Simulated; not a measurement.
Molecular dynamics of Si16N (part 1 of 2)

System: Si16N (defect cell, 17 atoms in the cell).
Method: DFT PBE, scalar-relativistic, plane waves, PAW, spin-polarised.

It belongs to a series of runs on one base structure; here: dynamics from the start.

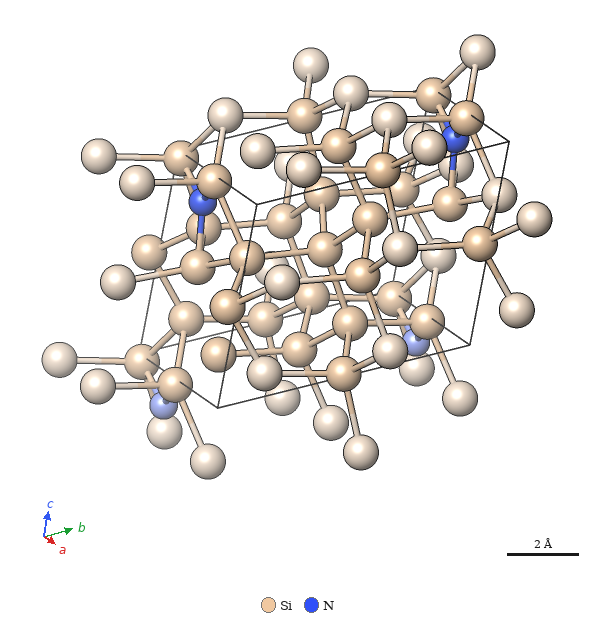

*The structure as given in the input (ball-and-stick view of the cell of the calculation, seen slightly off an axis; neighbours outside the cell are drawn fainter).*

The input:
```yaml
accuracy: low
crystal:
  lattice:
    - [0.0, 5.43, 5.43]
    - [5.43, 0.0, 5.43]
    - [5.43, 5.43, 0.0]
  atoms:
    - { symbol: Si, position: [0.0528716, -0.00185879, -0.02552701] }
    - { symbol: Si, position: [0.10583587, 0.12859172, 0.15928816] }
    - { symbol: Si, position: [0.01492693, -0.04512838, 0.51507701] }
    - { symbol: Si, position: [0.10583429, 0.12856853, 0.60624579] }
    - { symbol: Si, position: [-0.00594763, 0.49932623, 0.01221231] }
    - { symbol: Si, position: [0.13279456, 0.62400418, 0.12158588] }
    - { symbol: Si, position: [-0.00593584, 0.49928479, 0.49439208] }
    - { symbol: Si, position: [0.13969915, 0.58061441, 0.63981945] }
    - { symbol: Si, position: [0.47405613, -0.00180878, -0.02565093] }
    - { symbol: Si, position: [0.63403693, 0.09652862, 0.13471573] }
    - { symbol: Si, position: [0.47404012, -0.00179098, 0.55337935] }
    - { symbol: Si, position: [0.65911729, 0.12850851, 0.60616973] }
    - { symbol: Si, position: [0.50804765, 0.47521582, 0.00834167] }
    - { symbol: Si, position: [0.62126357, 0.6240745, 0.1215292] }
    - { symbol: Si, position: [0.51208596, 0.49922011, 0.49433162] }
    - { symbol: Si, position: [0.62126465, 0.62409251, 0.63308064] }
    - { symbol: "N", position: [0.32547079, 1.02244749, 0.82603613] }
magnetization:
  spin_polarized: true
basis:
  ecutwfc: 420.0
kpoints:
  mp_grid: { grid: [2, 2, 2] }
hamiltonian:
  xc: pbe
scf:
  occupations: { method: fermi_dirac, width: 0.05 }
  lower_state_search: "off"
md:
  timestep: 1
  n_steps: 150
  ensemble: nvt_langevin
  temperature: 600.0
  initial_velocities: maxwell_boltzmann
  seed: 753239
  friction: 0.05
```

Command:
```bash
dft run input.yaml --threads 1 --pin off --max-ram 3072MiB --backend cpu --events-out ev --progress --plain --runs-dir out
```

What the program printed:
```
Warning: md: disabling space-group detection — thermal motion breaks the input geometry's symmetry, so no spatial operation reduces the k-mesh or symmetrises the density; time reversal is kept, so that k and −k are solved as one point where they differ and the mesh holds both, and exact exchange and, on two spinor components, a DFT+U term hold to it where the run has them: on two components no moment then forms, and a state that bears one, which a typed moment (crystal.atoms[].spin; refused beside efield: under a hybrid functional) reaches, can lie lower, under hf by electronvolts; crystal.symmetry.detect: false (a key that needs symmetry detection or time reversal refuses this as the deck is read) with time_reversal: false beside it drops time reversal too
Engine: dft, aarch64-unknown-linux-gnu
Pseudopotentials: kind: paw
Pseudopotential: Si, paw, valence charge 4, recommended cutoff 420 eV (normal), Si.paw
Pseudopotential: N, paw, valence charge 5, recommended cutoff 420 eV (normal), N.paw
Functional definition: PBE
  parameter kappa = 0.804
  parameter beta = 0.06672455060314922
  exchange = pbe_x(kappa = kappa, mu = beta*pi^2/3)
  correlation = pbe_c(beta = beta)
Crystal: 17 atoms, lattice volume = 320.206 Å³
Basis set: ecut = 420 eV, 6231 PW (Γ), exchange–correlation on 108×108×108 points (8 copies of the dense FFT grid, shifted against one another)
Bands: 52, of which v1, the nominal top of the filled ones, is band 35 counted from 1 (34 counted from 0)
Symmetry: 1 space group operations
k-points: 8
Non-local potential: Si, projectors of the file, l = 0: 2, l = 1: 2, l = 2: 2
Non-local potential: N, projectors of the file, l = 0: 2, l = 1: 2, l = 2: 1
PAW form: soft (Blöchl's): semilocal exchange-correlation on the pseudo side does not see the compensation charge
PAW one-centre angular grid: Si, 110 points (default); XC on 64 Gauss nodes
PAW one-centre angular grid: N, 110 points (default); XC on 64 Gauss nodes
Initial density: superposition of atomic densities (chi_scale 0.1, normalization cell, long waves kept (reshape's long-wave potential 0.28 eV rms))
Initial wavefunctions: pseudopotential atomic-orbital guess
Functional: x = pbe(κ = 0.804, μ = 0.2195149727645171), c = pbe(β = 0.06672455060314922)
SCF iter   1: F=—  HF=-10554.605922 eV  |F-HF|=—  |Δ(HF+E_count)|=         —  Δρ=2.32e-2 (↑2.32e-2 ↓2.32e-2)  dr2=7.75e0  dr2_m=0.00e0  M=0.000 μB ∫|m|=0.000 μB  β_m=0.30  ethr=3.10e-3  ⟨swp⟩=9.2  Hψ=2343  notcnv=0  defer=7
preconditioner: auto → Resta (q_TF=auto, 2.112 Å⁻¹)  ε∞=5.4  [insulator: Δε(μ)=0.355 eV  Ē_g=8.255 eV  σ=0.050 eV  W_gap=0.77  n_scr=58 (ndim 8)  ℏωp=17.2 eV  f_vac=0.000  D(μ)=4.11/eV (n_scr^D=14)  ε∞_Penn≈5.4]
spin=Collinear: Resta preconditioning applied to the charge; magnetization (m = ρ↑ − ρ↓) channel mixes plain (no charge-response kernel on spin).
SCF iter   2: F=—  HF=-10553.745240 eV  |F-HF|=—  |Δ(HF+E_count)|=   8.61e-1  Δρ=1.71e-2 (↑1.71e-2 ↓1.71e-2)  dr2=3.83e0  dr2_m=0.00e0  M=0.000 μB ∫|m|=0.000 μB  β_m=0.65  ethr=3.10e-3  ⟨swp⟩=1.9  Hψ=527  notcnv=0  defer=19
SCF iter   3: F=—  HF=-10553.132418 eV  |F-HF|=—  |Δ(HF+E_count)|=   6.13e-1  Δρ=8.90e-3 (↑8.90e-3 ↓8.90e-3)  dr2=1.44e0  dr2_m=0.00e0  M=0.000 μB ∫|m|=0.000 μB  β_m=0.54  ethr=3.10e-3  ⟨swp⟩=2.9  Hψ=736  notcnv=0  defer=19
SCF iter   4: F=—  HF=-10543.870399 eV  |F-HF|=—  |Δ(HF+E_count)|=    9.26e0  Δρ=2.03e-2 (↑1.69e-2 ↓2.03e-2)  dr2=8.93e-1  dr2_m=9.35e-1  M=8.947 μB ∫|m|=8.947 μB  ethr=2.09e-3  ⟨swp⟩=2.9  Hψ=759  notcnv=0  defer=54
Mixer restart at iter 4: flushing history
SCF iter   5: F=—  HF=-10551.617052 eV  |F-HF|=—  |Δ(HF+E_count)|=         —  Δρ=1.64e-2 (↑1.59e-2 ↓1.64e-2)  dr2=3.76e-2  dr2_m=7.60e-1  M=0.521 μB ∫|m|=0.686 μB  β_m=0.54  ethr=1.29e-3  ⟨swp⟩=5.0  Hψ=1790  notcnv=0  defer=97
SCF iter   6: F=—  HF=-10552.590984 eV  |F-HF|=—  |Δ(HF+E_count)|=   9.74e-1  Δρ=8.35e-3 (↑8.08e-3 ↓8.35e-3)  dr2=1.05e-2  dr2_m=1.96e-1  M=0.266 μB ∫|m|=0.409 μB  β_m=0.77  ethr=5.45e-5  ⟨swp⟩=2.0  Hψ=1592  notcnv=0  defer=100
SCF iter   7: F=—  HF=-10552.921342 eV  |F-HF|=—  |Δ(HF+E_count)|=   3.30e-1  Δρ=9.35e-4 (↑5.01e-4 ↓9.35e-4)  dr2=3.00e-3  dr2_m=1.20e-3  M=0.044 μB ∫|m|=0.096 μB  β_m=0.81  ethr=1.52e-5  ⟨swp⟩=2.2  Hψ=1470  notcnv=0  defer=100
Mixer restart at iter 7: flushing history
SCF iter   8: F=—  HF=-10552.923894 eV  |F-HF|=—  |Δ(HF+E_count)|=         —  Δρ=3.46e-4 (↑3.46e-4 ↓3.46e-4)  dr2=2.12e-3  dr2_m=0.00e0  M=0.000 μB ∫|m|=0.000 μB  β_m=0.81  ethr=4.35e-6  ⟨swp⟩=4.8  Hψ=979  notcnv=0  defer=36
SCF iter   9: F=—  HF=-10552.924413 eV  |F-HF|=—  |Δ(HF+E_count)|=   5.19e-4  Δρ=4.66e-4 (↑4.66e-4 ↓4.66e-4)  dr2=3.93e-3  dr2_m=0.00e0  M=0.000 μB ∫|m|=0.000 μB  β_m=0.46  ethr=3.07e-6  ⟨swp⟩=2.0  Hψ=757  notcnv=0  defer=36
SCF iter  10: F=—  HF=-10552.923759 eV  |F-HF|=—  |Δ(HF+E_count)|=   6.54e-4  Δρ=1.06e-4 (↑1.06e-4 ↓1.06e-4)  dr2=2.15e-4  dr2_m=0.00e0  M=0.000 μB ∫|m|=0.000 μB  β_m=0.79  ethr=3.07e-6  ⟨swp⟩=2.0  Hψ=625  notcnv=0  defer=36
SCF iter  11: F=—  HF=-10552.923794 eV  |F-HF|=—  |Δ(HF+E_count)|=   3.55e-5  Δρ=7.02e-6 (↑7.02e-6 ↓7.02e-6)  dr2=1.55e-6  dr2_m=0.00e0  M=0.000 μB ∫|m|=0.000 μB  β_m=0.80  ethr=3.11e-7  ⟨swp⟩=2.0  Hψ=629  notcnv=0  defer=36
SCF iter  12: F=—  HF=-10552.923752 eV  |F-HF|=—  |Δ(HF+E_count)|=   4.26e-5  Δρ=1.81e-6 (↑1.81e-6 ↓1.81e-6)  dr2=6.25e-8  dr2_m=0.00e0  M=0.000 μB ∫|m|=0.000 μB  β_m=0.86  ethr=1.45e-10  ⟨swp⟩=3.1  Hψ=1510  notcnv=0
SCF iter  13: F=-10552.923752 eV  HF=-10552.923752 eV  |F-HF|=3.47e-10  |Δ(HF+E_count)|=   1.90e-8  Δρ=4.01e-7 (↑4.01e-7 ↓4.01e-7)  dr2=3.44e-9  dr2_m=0.00e0  M=0.000 μB ∫|m|=0.000 μB  ethr=9.05e-11  ⟨swp⟩=2.0  Hψ=1261  notcnv=0
SCF 1 converged in 13 iterations: F = -10552.923752 eV  dr2 = 3.44e-9
  greatest PAW one-centre occupation: 0.818 electrons in one spin orbital (limit 2), on the N atom at site 16 (counted from 0), in its partial waves of l = 0
md step     0: t =     0.00 fs  T =   564.7 K  F+E_penalty+E_count = -10552.92375174 eV  E_kin = 1.240896 eV  (13 SCF iters)
Initial density: handed on by an earlier stage of this run
Initial wavefunctions: those handed on with the density
iter 1 solved again at ethr=2.21e-6 eV; its pass at ethr=3.10e-3 eV (dr2=1.53e-3 eV) is discarded
SCF iter   1: F=—  HF=-10552.918347 eV  |F-HF|=—  |Δ(HF+E_count)|=         —  Δρ=3.50e-4 (↑3.50e-4 ↓3.50e-4)  dr2=1.82e-3  dr2_m=0.00e0  M=0.000 μB ∫|m|=0.000 μB  β_m=0.30  ethr=2.21e-6  ⟨swp⟩=3.8  Hψ=2048  notcnv=0
preconditioner: auto → Resta (q_TF=auto, 2.112 Å⁻¹)  ε∞=5.4  [insulator: Δε(μ)=0.453 eV  Ē_g=8.211 eV  σ=0.050 eV  W_gap=0.73  n_scr=58 (ndim 8)  ℏωp=17.2 eV  f_vac=0.000  D(μ)=3.88/eV (n_scr^D=14)  ε∞_Penn≈5.4]
spin=Collinear: Resta preconditioning applied to the charge; magnetization (m = ρ↑ − ρ↓) channel mixes plain (no charge-response kernel on spin).
SCF iter   2: F=—  HF=-10552.918100 eV  |F-HF|=—  |Δ(HF+E_count)|=   2.47e-4  Δρ=2.47e-4 (↑2.47e-4 ↓2.47e-4)  dr2=8.05e-4  dr2_m=0.00e0  M=0.000 μB ∫|m|=0.000 μB  β_m=0.61  ethr=2.21e-6  ⟨swp⟩=1.0  Hψ=416  notcnv=0
SCF iter   3: F=—  HF=-10552.917921 eV  |F-HF|=—  |Δ(HF+E_count)|=   1.79e-4  Δρ=5.38e-5 (↑5.38e-5 ↓5.38e-5)  dr2=4.13e-5  dr2_m=0.00e0  M=0.000 μB ∫|m|=0.000 μB  β_m=0.59  ethr=1.17e-6  ⟨swp⟩=2.6  Hψ=668  notcnv=0
SCF iter   4: F=—  HF=-10552.917886 eV  |F-HF|=—  |Δ(HF+E_count)|=   3.47e-5  Δρ=2.39e-5 (↑2.39e-5 ↓2.39e-5)  dr2=8.86e-6  dr2_m=0.00e0  M=0.000 μB ∫|m|=0.000 μB  β_m=0.59  ethr=5.98e-8  ⟨swp⟩=2.0  Hψ=693  notcnv=0
SCF iter   5: F=—  HF=-10552.917885 eV  |F-HF|=—  |Δ(HF+E_count)|=   6.80e-7  Δρ=7.73e-6 (↑7.73e-6 ↓7.73e-6)  dr2=8.78e-7  dr2_m=0.00e0  M=0.000 μB ∫|m|=0.000 μB  β_m=0.74  ethr=1.28e-8  ⟨swp⟩=2.4  Hψ=549  notcnv=0
SCF iter   6: F=-10552.917886 eV  HF=-10552.917886 eV  |F-HF|=1.22e-8  |Δ(HF+E_count)|=   9.20e-8  Δρ=1.48e-6 (↑1.48e-6 ↓1.48e-6)  dr2=4.01e-8  dr2_m=0.00e0  M=0.000 μB ∫|m|=0.000 μB  ethr=1.45e-10  ⟨swp⟩=2.1  Hψ=1433  notcnv=0
SCF 2 converged in 6 iterations: F = -10552.917886 eV  dr2 = 4.01e-8
md step     1: t =     1.00 fs  T =   559.2 K  F+E_penalty+E_count = -10552.91788556 eV  E_kin = 1.228755 eV  (6 SCF iters)
[... from here on the SCF iterations and repeated set-up lines of each step are left out, up to the last step ...]
md step     2: t =     2.00 fs  T =   546.3 K  F+E_penalty+E_count = -10552.90034005 eV  E_kin = 1.200489 eV  (6 SCF iters)
md step     3: t =     3.00 fs  T =   503.0 K  F+E_penalty+E_count = -10552.87243896 eV  E_kin = 1.105402 eV  (5 SCF iters)
md step     4: t =     4.00 fs  T =   506.3 K  F+E_penalty+E_count = -10552.83488549 eV  E_kin = 1.112518 eV  (6 SCF iters)
md step     5: t =     5.00 fs  T =   560.7 K  F+E_penalty+E_count = -10552.78619096 eV  E_kin = 1.232122 eV  (6 SCF iters)
md step     6: t =     6.00 fs  T =   547.1 K  F+E_penalty+E_count = -10552.73024603 eV  E_kin = 1.202289 eV  (6 SCF iters)
md step     7: t =     7.00 fs  T =   461.5 K  F+E_penalty+E_count = -10552.67379060 eV  E_kin = 1.014108 eV  (6 SCF iters)
md step     8: t =     8.00 fs  T =   514.9 K  F+E_penalty+E_count = -10552.61249368 eV  E_kin = 1.131464 eV  (7 SCF iters)
md step     9: t =     9.00 fs  T =   510.8 K  F+E_penalty+E_count = -10552.54254309 eV  E_kin = 1.122464 eV  (6 SCF iters)
md step    10: t =    10.00 fs  T =   504.1 K  F+E_penalty+E_count = -10552.47425623 eV  E_kin = 1.107726 eV  (6 SCF iters)
md step    11: t =    11.00 fs  T =   547.2 K  F+E_penalty+E_count = -10552.41540177 eV  E_kin = 1.202396 eV  (6 SCF iters)
md step    12: t =    12.00 fs  T =   455.6 K  F+E_penalty+E_count = -10552.36921193 eV  E_kin = 1.001095 eV  (6 SCF iters)
md step    13: t =    13.00 fs  T =   531.9 K  F+E_penalty+E_count = -10552.33577067 eV  E_kin = 1.168884 eV  (6 SCF iters)
md step    14: t =    14.00 fs  T =   552.1 K  F+E_penalty+E_count = -10552.30914826 eV  E_kin = 1.213092 eV  (6 SCF iters)
md step    15: t =    15.00 fs  T =   553.1 K  F+E_penalty+E_count = -10552.28538727 eV  E_kin = 1.215498 eV  (6 SCF iters)
md step    16: t =    16.00 fs  T =   527.4 K  F+E_penalty+E_count = -10552.26969853 eV  E_kin = 1.158950 eV  (6 SCF iters)
md step    17: t =    17.00 fs  T =   587.3 K  F+E_penalty+E_count = -10552.25956050 eV  E_kin = 1.290651 eV  (6 SCF iters)
md step    18: t =    18.00 fs  T =   586.6 K  F+E_penalty+E_count = -10552.24321051 eV  E_kin = 1.288899 eV  (6 SCF iters)
md step    19: t =    19.00 fs  T =   580.2 K  F+E_penalty+E_count = -10552.22155634 eV  E_kin = 1.274981 eV  (6 SCF iters)
md step    20: t =    20.00 fs  T =   539.0 K  F+E_penalty+E_count = -10552.19935352 eV  E_kin = 1.184510 eV  (6 SCF iters)
md step    21: t =    21.00 fs  T =   548.5 K  F+E_penalty+E_count = -10552.17813371 eV  E_kin = 1.205301 eV  (6 SCF iters)
md step    22: t =    22.00 fs  T =   471.6 K  F+E_penalty+E_count = -10552.15547812 eV  E_kin = 1.036201 eV  (6 SCF iters)
md step    23: t =    23.00 fs  T =   495.0 K  F+E_penalty+E_count = -10552.13383553 eV  E_kin = 1.087696 eV  (6 SCF iters)
md step    24: t =    24.00 fs  T =   460.0 K  F+E_penalty+E_count = -10552.12114259 eV  E_kin = 1.010867 eV  (6 SCF iters)
md step    25: t =    25.00 fs  T =   539.8 K  F+E_penalty+E_count = -10552.11108704 eV  E_kin = 1.186247 eV  (6 SCF iters)
md step    26: t =    26.00 fs  T =   538.6 K  F+E_penalty+E_count = -10552.09547848 eV  E_kin = 1.183601 eV  (6 SCF iters)
md step    27: t =    27.00 fs  T =   494.5 K  F+E_penalty+E_count = -10552.07579598 eV  E_kin = 1.086566 eV  (6 SCF iters)
md step    28: t =    28.00 fs  T =   567.5 K  F+E_penalty+E_count = -10552.05543423 eV  E_kin = 1.247075 eV  (6 SCF iters)
md step    29: t =    29.00 fs  T =   644.4 K  F+E_penalty+E_count = -10552.03959831 eV  E_kin = 1.416061 eV  (6 SCF iters)
md step    30: t =    30.00 fs  T =   575.0 K  F+E_penalty+E_count = -10552.02021702 eV  E_kin = 1.263530 eV  (6 SCF iters)
md step    31: t =    31.00 fs  T =   505.1 K  F+E_penalty+E_count = -10551.99709266 eV  E_kin = 1.109885 eV  (6 SCF iters)
md step    32: t =    32.00 fs  T =   538.5 K  F+E_penalty+E_count = -10551.97565154 eV  E_kin = 1.183404 eV  (6 SCF iters)
md step    33: t =    33.00 fs  T =   528.8 K  F+E_penalty+E_count = -10551.95858421 eV  E_kin = 1.162102 eV  (6 SCF iters)
md step    34: t =    34.00 fs  T =   622.8 K  F+E_penalty+E_count = -10551.93979007 eV  E_kin = 1.368611 eV  (6 SCF iters)
md step    35: t =    35.00 fs  T =   535.7 K  F+E_penalty+E_count = -10551.90827650 eV  E_kin = 1.177050 eV  (6 SCF iters)
md step    36: t =    36.00 fs  T =   497.6 K  F+E_penalty+E_count = -10551.86213198 eV  E_kin = 1.093495 eV  (6 SCF iters)
md step    37: t =    37.00 fs  T =   589.6 K  F+E_penalty+E_count = -10551.80753323 eV  E_kin = 1.295502 eV  (6 SCF iters)
md step    38: t =    38.00 fs  T =   621.6 K  F+E_penalty+E_count = -10551.75654605 eV  E_kin = 1.365922 eV  (6 SCF iters)
md step    39: t =    39.00 fs  T =   629.1 K  F+E_penalty+E_count = -10551.71129221 eV  E_kin = 1.382360 eV  (6 SCF iters)
md step    40: t =    40.00 fs  T =   578.4 K  F+E_penalty+E_count = -10551.66650132 eV  E_kin = 1.270947 eV  (6 SCF iters)
md step    41: t =    41.00 fs  T =   573.0 K  F+E_penalty+E_count = -10551.62958387 eV  E_kin = 1.259113 eV  (6 SCF iters)
md step    42: t =    42.00 fs  T =   600.3 K  F+E_penalty+E_count = -10551.60565067 eV  E_kin = 1.319218 eV  (6 SCF iters)
md step    43: t =    43.00 fs  T =   625.4 K  F+E_penalty+E_count = -10551.59425930 eV  E_kin = 1.374268 eV  (6 SCF iters)
md step    44: t =    44.00 fs  T =   616.0 K  F+E_penalty+E_count = -10551.59417262 eV  E_kin = 1.353655 eV  (6 SCF iters)
md step    45: t =    45.00 fs  T =   672.5 K  F+E_penalty+E_count = -10551.59813549 eV  E_kin = 1.477873 eV  (6 SCF iters)
md step    46: t =    46.00 fs  T =   788.0 K  F+E_penalty+E_count = -10551.60099143 eV  E_kin = 1.731639 eV  (6 SCF iters)
md step    47: t =    47.00 fs  T =   670.8 K  F+E_penalty+E_count = -10551.60463114 eV  E_kin = 1.473978 eV  (6 SCF iters)
md step    48: t =    48.00 fs  T =   586.6 K  F+E_penalty+E_count = -10551.61209726 eV  E_kin = 1.289058 eV  (6 SCF iters)
md step    49: t =    49.00 fs  T =   655.3 K  F+E_penalty+E_count = -10551.62661290 eV  E_kin = 1.440056 eV  (6 SCF iters)
md step    50: t =    50.00 fs  T =   683.0 K  F+E_penalty+E_count = -10551.64381458 eV  E_kin = 1.500778 eV  (6 SCF iters)
md step    51: t =    51.00 fs  T =   642.4 K  F+E_penalty+E_count = -10551.65586313 eV  E_kin = 1.411718 eV  (6 SCF iters)
md step    52: t =    52.00 fs  T =   731.7 K  F+E_penalty+E_count = -10551.67218776 eV  E_kin = 1.607757 eV  (6 SCF iters)
md step    53: t =    53.00 fs  T =   713.8 K  F+E_penalty+E_count = -10551.68874690 eV  E_kin = 1.568442 eV  (6 SCF iters)
md step    54: t =    54.00 fs  T =   811.7 K  F+E_penalty+E_count = -10551.70027234 eV  E_kin = 1.783701 eV  (6 SCF iters)
md step    55: t =    55.00 fs  T =   808.9 K  F+E_penalty+E_count = -10551.71496721 eV  E_kin = 1.777449 eV  (6 SCF iters)
md step    56: t =    56.00 fs  T =   846.4 K  F+E_penalty+E_count = -10551.73470425 eV  E_kin = 1.859997 eV  (6 SCF iters)
md step    57: t =    57.00 fs  T =   869.2 K  F+E_penalty+E_count = -10551.74935147 eV  E_kin = 1.910053 eV  (6 SCF iters)
md step    58: t =    58.00 fs  T =   825.4 K  F+E_penalty+E_count = -10551.75047277 eV  E_kin = 1.813827 eV  (6 SCF iters)
md step    59: t =    59.00 fs  T =   968.0 K  F+E_penalty+E_count = -10551.75155410 eV  E_kin = 2.127189 eV  (6 SCF iters)
md step    60: t =    60.00 fs  T =   988.4 K  F+E_penalty+E_count = -10551.75687009 eV  E_kin = 2.171841 eV  (6 SCF iters)
md step    61: t =    61.00 fs  T =   985.6 K  F+E_penalty+E_count = -10551.76426510 eV  E_kin = 2.165765 eV  (6 SCF iters)
md step    62: t =    62.00 fs  T =   955.3 K  F+E_penalty+E_count = -10551.77244843 eV  E_kin = 2.099254 eV  (6 SCF iters)
md step    63: t =    63.00 fs  T =   921.0 K  F+E_penalty+E_count = -10551.77410866 eV  E_kin = 2.023850 eV  (6 SCF iters)
```

The PBE dynamics run behind this (17 atoms in its input) took 19 min (wall time) on one thread of Arm Neoverse V1, with a peak memory of 0.65 GiB. The host was shared, so the time is rough. The program was a development build.
